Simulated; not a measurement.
## 1T-TiSTe bilayer, AA: dipole of the cell against applied field, fitted and tested on a withheld row

System: 1T-TiSTe bilayer, AA, 2 Te, 2 Ti and 2 S in the cell. Cell as run: a = 3.594, b = 3.594, c = 27.464 Å, angles 90.0, 90.0, 120.0°, 6 atoms. From the study “1T-TiSTe bilayer (AA) in a perpendicular field”.

Method: plane-wave DFT, r2SCAN-D4, built-in PAW; response to a field along the normal, atoms held. The program's warnings: xc potential rough in thin density. There is no gap over 0.03 eV, with or without the field. The main runs have no spin polarisation; a magnetic state could lie lower and would change these results. Spin-orbit coupling is left out, which matters for the bands of elements this heavy.

The table, with one value held back:

```csv
applied field (V/Å),dipole of the cell (e·Å)
-0.2,?
-0.1,-0.0956
0,-0.0240
0.1,0.0476
0.2,0.1193
0.35,0.2268
```

Choose a law, fit it, and give the withheld dipole of the cell (applied field = -0.2 V/Å).

**Law.** In a weak field the induced dipole is proportional to the field, so the points should lie on a straight line whose intercept is the permanent dipole. In symbols, p = c0 + c1 F, with dipole of the cell in e·Å.

**Fit.** Least squares on 5 rows: the means are 0.11 for F and 0.05482 for the value; the sums about the means are Sxx = 0.122 and Sxy = 0.087409. So c1 = Sxy/Sxx = 0.716467 and c0 = 0.05482 − c1 × 0.11 = -0.023991.

```csv
applied field (V/Å),computed,fit,computed − fit
-0.1,-0.0956,-0.09564,0.00004
0,-0.0240,-0.02399,-0.00001
0.1,0.0476,0.04766,-0.00006
0.2,0.1193,0.11930,0.00000
0.35,0.2268,0.22677,0.00003
```

The slope, 0.716 e Å²/V, is the response of the cell; times 14.40 eV Å it is a polarisability volume α of 10.3 Å³. Over the cell's area of 11.19 Å², 4πα/A = 11.6 Å, which in a slab model is d (1 − 1/ε).

**Prediction.** At applied field = -0.2 V/Å the law predicts -0.16728 e·Å. The computed value is -0.1672 e·Å, 0.00008 above the prediction (0.1 % of it). The row lies beyond the fitted rows, so this is an extrapolation. The miss is 2.6 times the rms residual of the fit, 0.00003.

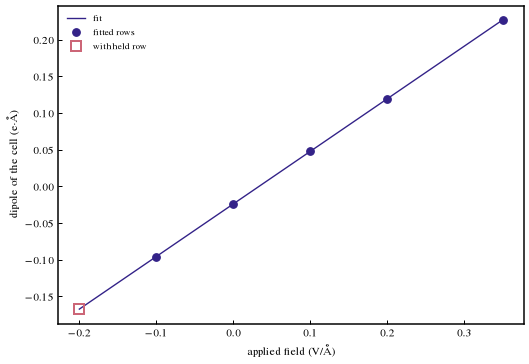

The rows, the fitted law and the withheld row.

Wall times in the study that this comes from, which may hold more runs than are used here (r2SCAN-D4, TiTeS, 6 atoms, k-mesh 18×18×1, cutoff 500 eV), all on 4 threads of Intel Xeon Platinum 8375C at 2.90GHz (Ice Lake), shared host:

| run | runs | wall time |
| --- | --- | --- |
| SCF, bands and DOS | 2 | 49 to 53 s each |
| SCF and bands | 4 | 31 to 33 s each |

[Logs are printed without paths, hosts, clocks, repeated set-up lines and the standing remarks that a program may print on its own settings, such as how far it seeks lower states.]

[Hosts, paths, dates, database ids (printed as entryN), source tags and the programs' standing remarks are cut or masked in the printed files.]

[Maps of the electrostatic potential energy from the program leave out the sawtooth potential of an applied field or a dipole correction, so their vacuum need not be flat; planar profiles and work functions include it.]
